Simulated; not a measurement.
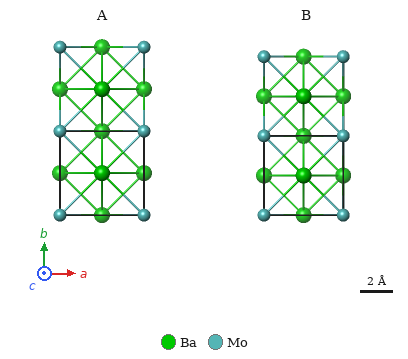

Two geometries of a crystal of Ba₃Mo (built on the Cu3Au (L1_2)_221 type) (coarse preliminary run), drawn at one scale. One is the start of a relaxation, the other its converged end. Style: ball-and-stick. Shown: the cell of the calculation, repeated 1 × 2 × 1 with one cell outlined, along the c axis.

Computed with DFT PBE, scalar-relativistic, plane waves, PAW. Settings: plane-wave cutoff 420 eV; k-point mesh 4 × 4 × 4; occupations gaussian; smearing width 0.1 eV; no spin polarisation; cell and atoms relaxed; force threshold 0.04 eV/Å; at most 70 steps.

**Which of the two is the end point?**

Structure A is the relaxed one. Case: Cu3Au (L1_2) type (Pm-3m, No. 221). No atom moves by more than 0.005 Å relative to the cell. The volume changes by +19.1 %, with a = b = c 4.998 → 5.298 Å (+6.0 %). Some distances before and after: Ba–Ba 3.534 → 3.746 Å, Ba–Mo 3.534 → 3.746 Å. The space group stays Pm-3m (No. 221). Over 2 accepted moves (3 points after the start) the energy falls by 0.318 eV per cell of the calculation. All forces vanish by symmetry, so only the cell relaxes. The pressure goes from 4.41 to 0.12 GPa. At 1 point the geometry stayed and the basis and grid were re-selected for the new cell (energy shift of 1.3 meV per cell of the calculation at most each time). Cost: 9.1 s on 1 thread of Arm Neoverse V2, on a shared host, peak memory 0.39 GiB.
